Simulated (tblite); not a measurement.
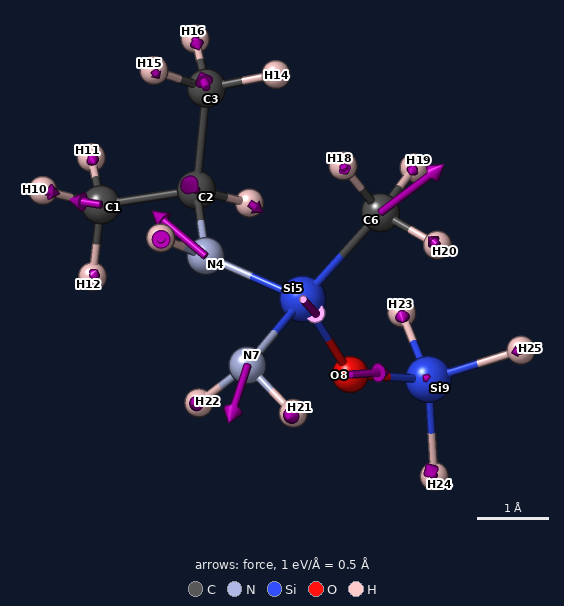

Starting geometry of C4H16N2OSi2 with the computed forces as purple arrows. The picture is a ball-and-stick view, seen from a free direction.

Computed with tblite 0.8.0, GFN2-xTB geometry optimisation, gas phase. 

> Is this structure relaxed? If not, where do the atoms go?

It isn't relaxed: the largest force vector, on a C atom, is 2.54 eV/Å. The final displacements have little in common with the starting forces (cosine between the two patterns 0.20). The atom that moves furthest after the best rigid fit is an H atom (0.48 Å). Largest moves by element: H 0.48 Å, O 0.47 Å, Si 0.26 Å, C 0.23 Å, N 0.20 Å. Near-neighbour distances that change, for instance: C–Si 1.815 → 1.901 Å, N–Si 1.678 → 1.726 Å, O–Si 1.648 → 1.609 Å, H–Si 1.492 → 1.466 Å. Bond angles that change, for instance: Si–O–Si 140.4° → 166.4°, Si–N–H 105.8° → 117.7°, Si–N–H 106.7° → 117.0°. After 114 geometry steps the energy has fallen by 0.645 eV.

Cost: the GFN2-xTB geometry optimisation behind this (25 atoms in its input) took 1.3 s of wall time on one thread of Arm Neoverse V1, with a peak memory of 0.18 GiB. The host was shared with other jobs, which can slow a run.
